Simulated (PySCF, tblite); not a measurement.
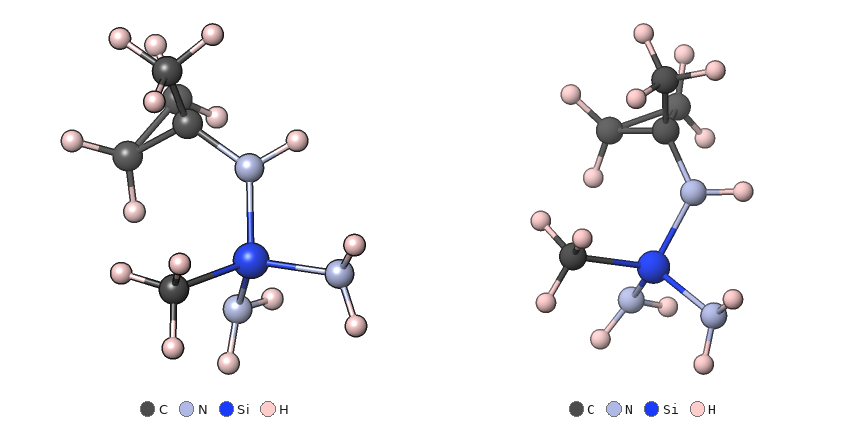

Both panels show the same species.

Computed geometry: GFN2-xTB optimisation. A GFN2-xTB frequency run at this geometry shows a minimum.

**Which formula does it have?**

C5H15N3Si, 24 atoms: 5 carbon, 15 hydrogen, 3 nitrogen and 1 silicon.

**Give the symmetry (Schoenflies symbol).**

C1.

The parts below concern this one geometry. Atoms keep their numbers from picture to picture.

### Shape

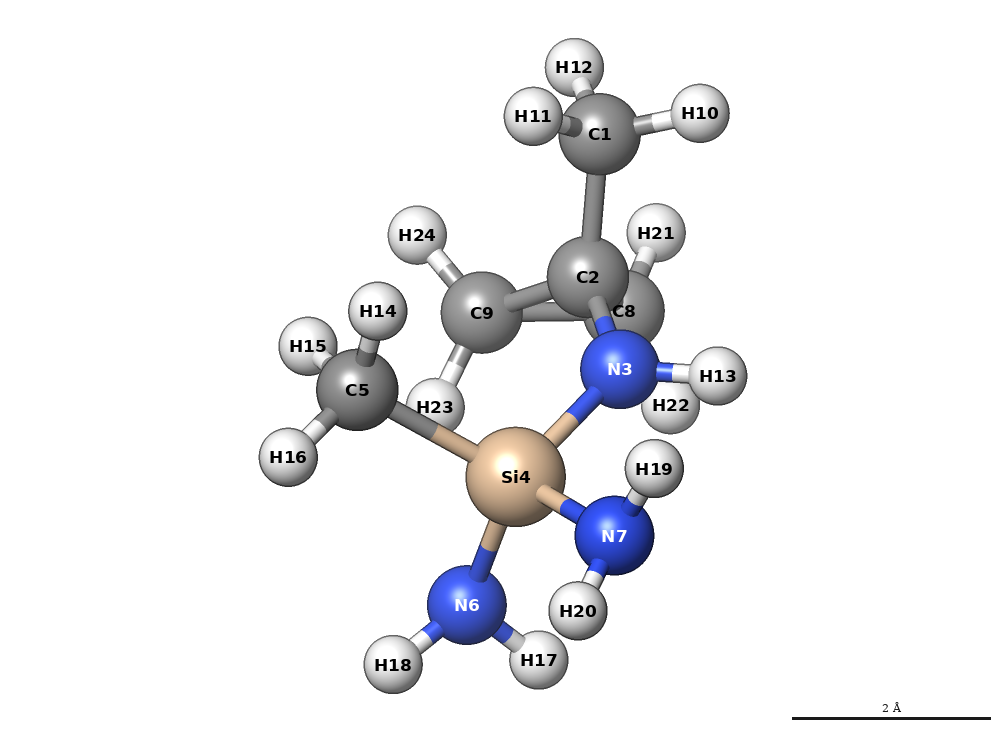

A GFN2-xTB frequency run at this geometry shows a minimum.

Give the bond lengths. Leave out bonds to hydrogen.

| bond | length (Å) | order |
| --- | --- | --- |
| C1–C2 | 1.517 | single |
| C2–N3 | 1.424 | single |
| C2–C8 | 1.506 | single |
| C2–C9 | 1.497 | single |
| N3–Si4 | 1.716 | single |
| Si4–C5 | 1.903 | single |
| Si4–N6 | 1.736 | single |
| Si4–N7 | 1.741 | single |
| C8–C9 | 1.502 | single |

### NMR shielding

The questions are on isotropic NMR shieldings of the N atoms. A GFN2-xTB frequency run at this geometry shows a minimum. Method: GIAO PBE0/pcSseg-1 NMR shielding, non-relativistic, gas phase (PySCF 2.14.0).

Give the isotropic NMR shieldings of the N atoms atom by atom.

```tsv
atom	σ (ppm)
N3	205.9
N6	233.6
N7	238.6
```

### Charges

The questions are on Mulliken charges. A GFN2-xTB frequency run at this geometry shows a minimum. Method: PBE0/pcSseg-1, gas phase (PySCF 2.14.0).

**Which atom carries the highest charge (most positive or least negative)?**

Si4 (1.15 e).

**And the lowest?**

N3 (−0.66 e).

Give the Mulliken charges atom by atom.

| atom | value (e) |
| --- | --- |
| C1 | −0.12 |
| C2 | −0.21 |
| N3 | −0.66 |
| Si4 | 1.15 |
| C5 | −0.65 |
| N6 | −0.65 |
| N7 | −0.63 |
| C8 | −0.14 |
| C9 | −0.19 |
| H10 | 0.10 |
| H11 | 0.11 |
| H12 | 0.09 |
| H13 | 0.19 |
| H14 | 0.13 |
| H15 | 0.14 |
| H16 | 0.12 |
| H17 | 0.18 |
| H18 | 0.18 |
| H19 | 0.18 |
| H20 | 0.18 |
| H21 | 0.11 |
| H22 | 0.11 |
| H23 | 0.15 |
| H24 | 0.12 |

### Electronic properties

A GFN2-xTB frequency run at this geometry shows a minimum. Properties computed with PBE0/pcSseg-1, gas phase (PySCF 2.14.0).

**What is the dipole moment?**

1.46 D.

**What is the HOMO–LUMO gap?**

7.42 eV.

**What is the HOMO energy (Kohn–Sham orbital)?**

−6.32 eV.

### Ring current

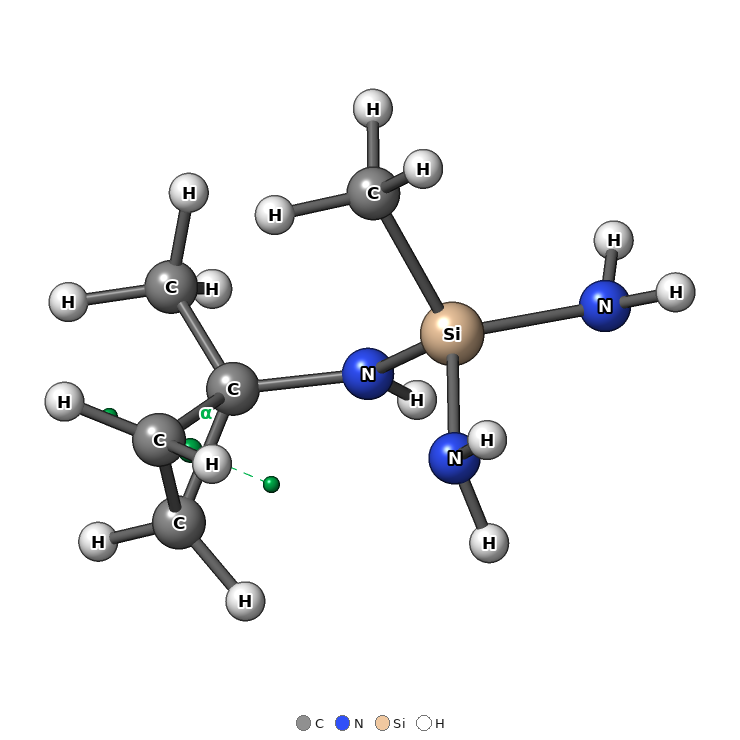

The small points mark where nucleus-independent chemical shifts (NICS) were computed: at the centre of each lettered ring and 1 Å above and below it. A GFN2-xTB frequency run at this geometry shows a minimum. Method: GIAO PBE0/pcSseg-1 NMR shielding, non-relativistic, gas phase (PySCF 2.14.0).

Give NICS(0), NICS(1) and the out-of-plane component NICS(1)zz for each ring (means of the two sides).

```
ring  members  NICS(0)  NICS(1)  NICS(1)zz
   α       C3    −43.4     −7.9      −21.8
```

Values in ppm.

Mulliken values depend strongly on the basis set and can even reverse the polarity of a bond. The geometry is semi-empirical. Around Si such bond lengths and angles can be off by a tenth of an ångström or more and by several degrees, and values that hang on the shape move with them.

Wall-clock with 24 atoms in the input: PBE0/pcSseg-1 NMR shielding in PySCF, 98 s, on one thread of Arm Neoverse N1. The hosts were shared with other jobs, which can slow a run.
